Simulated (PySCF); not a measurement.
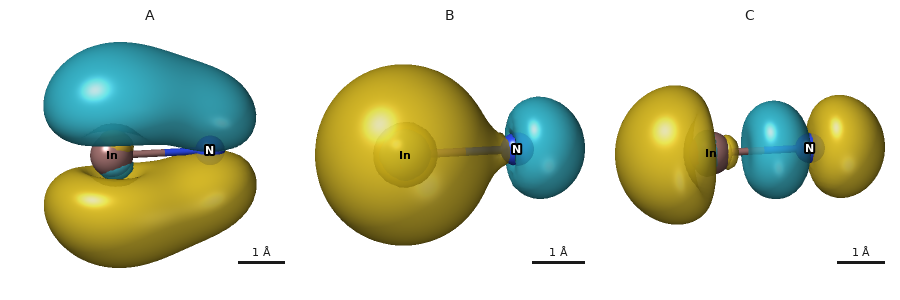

Figure. InN (triplet). Three frontier β-spin orbitals, each drawn at the value that holds 80 % of its norm (yellow and cyan are the two phases), in no order; of a degenerate pair one member is drawn.

The calculation used PBE0/x2c-TZVPPall, spin-free X2C-1e, Gaussian nucleus, at a bond length of 2.219 Å in PySCF 2.14.0.

Q: Label each orbital by symmetry, say whether it is occupied, and order them by energy.

A: Orbital B: σ, occupied in this spin, −9.18 eV; mainly on In (80 %).
Orbital C: σ, occupied in this spin, −5.45 eV; shared between the atoms (In 45 %, N 55 %).
Orbital A: π, empty in this spin, −2.58 eV; bonding, with no node between the atoms.
